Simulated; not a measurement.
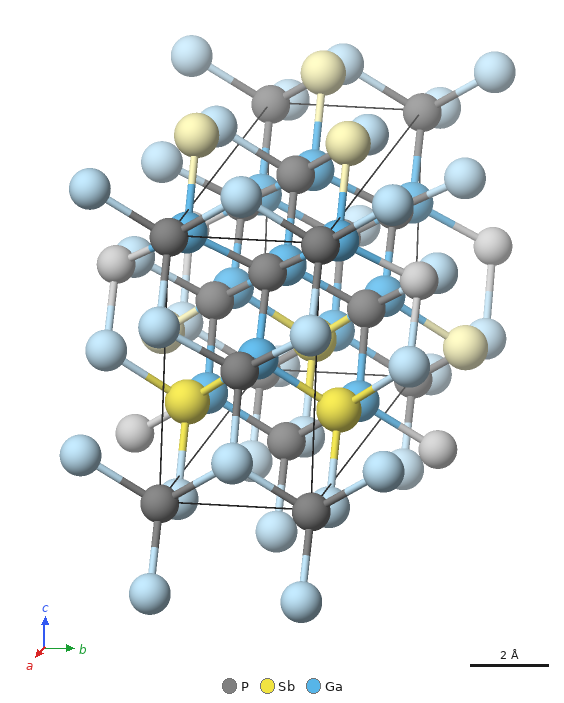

We look at a ball-and-stick model of the crystal slightly off an axis. The wireframe shows the conventional unit cell. Atoms just outside the outline that bond to atoms inside are added, in fainter colours.

Ga4SbP3, space group Cm (No. 8), a = 13.173 Å, b = 3.974 Å, c = 6.888 Å, α = 90.00°, β = 100.02°, γ = 90.00°. The initial geometry was a structure type filled with these elements by a generator (whether the compound takes this form wasn't checked). Earlier steps of the study, as a rule a relaxation of our own, may have changed the cell and positions, so they can lie some per cent off the listed ones. It was run through an electronic-structure code as a DFT input.

This one geometry was computed with an electronic-structure code (DFT, plane waves, PAW) at five levels of theory: HSE06, r2SCAN, PBE, PBE0 and PBE with spin-orbit coupling. It was relaxed beforehand with r2SCAN.

### Which level gives the highest pressure at this volume, and what does that say about its equilibrium volume?

Highest: PBE (2.3 GPa) and PBE with spin-orbit coupling (2.3 GPa), which points to the largest equilibrium volume. Lowest, with the smallest volume: HSE06 (0.4 GPa), r2SCAN (0.0 GPa) and PBE0 (0.2 GPa). Levels within 0.5 GPa of each other can't be told apart.

### How does the band gap change with the level of theory?

PBE with spin-orbit coupling: a gap of 0.27 eV, direct; PBE: a gap of 0.32 eV, direct; r2SCAN: a gap of 0.69 eV, direct; HSE06: a gap of 1.10 eV, direct; PBE0: a gap of 1.75 eV, direct.

### Collect the results in a table.

| level | cutoff (eV) | k-mesh of the run's cell | gap (eV) | pressure (GPa) |
| --- | --- | --- | --- | --- |
| HSE06 | 420 | 4×4×2 | 1.10 | 0.4 |
| r2SCAN | 500 | 6×6×4 | 0.69 | 0.0 |
| PBE | 420 | 6×6×4 | 0.32 | 2.3 |
| PBE0 | 420 | 4×4×2 | 1.75 | 0.2 |
| PBE with spin-orbit coupling | 420 | 6×6×4 | 0.27 | 2.3 |

Gaps are taken on the k-mesh, the band path or extra points of each run.

Timing: 5 timed runs behind this (inputs of 8 atoms) took 23 s to 3.3 min of wall time each (median 1.9 min), on 4 threads of Arm Neoverse V1. For example: PBE band structure, 23 s; r2SCAN single point, 29 s; HSE06 single point, 3 min; PBE0 single point, 3.3 min. Launch command: `dft run input.yaml --threads 4 --pin off --max-ram 6451MiB --backend cpu --events-out ev --progress --plain --runs-dir out`. This isn't a like-for-like benchmark. The hosts were shared, and the program was a development build.
